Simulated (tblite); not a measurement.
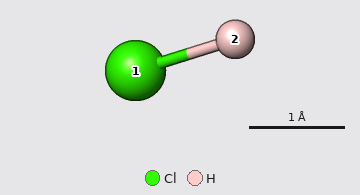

Fig. 1: The structure (ball-and-stick view, seen at a tilt; atoms are numbered from 1 in the order of the input).

# Frequency calculation of HCl

- system: HCl (hydrogen chloride), SMILES Cl
- method: GFN2-xTB harmonic vibrations, gas phase (tblite 0.8.0)

### Input
```
{"job": {"kind": "ir", "xc": "GFN2-xTB", "basis": "xTB"}, "charge": 0, "multiplicity": 1}
Cl     0.641342    -0.005505    -0.006017
H     -0.635828     0.008042    -0.022280
```

The first line tells a small driver script what to run in tblite; the rest is the geometry in Å.

Machine: 1 CPU thread, shared host.

Launch command:
```bash
OMP_NUM_THREADS=1 python <driver script> task.json out
```

### What the program printed
```
mode    cm-1     km/mol
  1    2510.1    146.90
ZPE 15.014  H(298)-E 23.690  G(298)-E -31.949 kJ/mol  S 186.62 J/(mol K)
```

### Summary

- outcome: converged
- total energy: −137.4941 eV
- zero-point energy: 3.5880 kcal/mol
- peak memory: 0.19 GiB

Cost: the GFN2-xTB harmonic vibrations run behind this (2 atoms in its input) took 0.03 s of wall time on one thread of Intel Xeon 6975P-C. The machine was shared with other jobs.
